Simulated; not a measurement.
# honeycomb BP bilayer, AB: gap against displacement field D/eps0, fitted and tested on a withheld row

System: honeycomb BP bilayer, AB, 2 P and 2 B in the cell. Cell as run: a = 3.202, b = 3.202, c = 36.761 Å, angles 90.0, 90.0, 120.0°, 4 atoms. From the study “The honeycomb BP bilayer (AB) between two gates”.

Method: plane-wave DFT, PBE-D3(BJ), built-in PAW; response to a displacement field between two gates. The program's warnings: xc potential rough in thin density.

The smaller of the gaps on the path and on the k-mesh, counted as 0 under 0.03 eV.

Computed values, one withheld:

```
displacement field D/eps0 (V/nm)  gap (eV)
                         -1.8095    0.8250
                               0    0.7369
                         0.90476    0.6903
                          1.8095         ?
                          2.7143    0.5797
                           3.619    0.5243
```

**Question.** Fit the rows given and predict the gap at displacement field D/eps0 = 1.8095 V/nm.

**Law.** A field shifts band edges to first order where they sit on different layers and to second order through mixing, so the gap is fitted as a parabola in the field. In symbols, E_g = c0 + c1 D + c2 D², with gap in eV.

**Fit.** Least squares on 5 rows gives c0 = 0.737429, c1 = -0.052026 and c2 = -0.0019759.

```
displacement field D/eps0 (V/nm)  computed      fit  computed − fit
                         -1.8095    0.8250  0.82510        -0.00010
                               0    0.7369  0.73743        -0.00053
                         0.90476    0.6903  0.68874         0.00156
                          2.7143    0.5797  0.58166        -0.00196
                           3.619    0.5243  0.52327         0.00103
```

The linear term is -0.052 eV per V/nm and the quadratic one -0.00198 eV per (V/nm)².

**Prediction.** At displacement field D/eps0 = 1.8095 V/nm the law predicts 0.63682 eV. The computed value is 0.6354 eV, 0.00142 below the prediction (0.2 % of it). The row lies between fitted rows, so this is an interpolation. The miss is about equal to the rms residual of the fit, 0.00123.

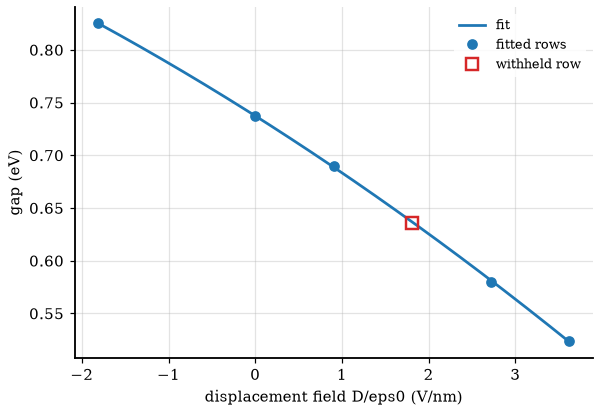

The rows, the fitted law and the withheld row.

Measured cost of this study's runs, whether or not they are used above (PBE-D3(BJ), BP, 4 atoms, k-mesh 54×54×1, cutoff 420 eV), all on 4 threads of Arm Neoverse V2, shared host:

| run | runs | wall time |
| --- | --- | --- |
| SCF, bands and DOS | 3 | 36 to 44 s each |
| SCF and bands | 3 | 43 s each |

[Logs are printed without paths, hosts, clocks, repeated set-up lines and the standing remarks that a program may print on its own settings, such as how far it seeks lower states.]

[Hosts, paths, dates, database ids (printed as entryN), source tags and the programs' standing remarks are cut or masked in the printed files.]

[Maps of the electrostatic potential energy from the program leave out the sawtooth potential of an applied field or a dipole correction, so their vacuum need not be flat; planar profiles and work functions include it.]
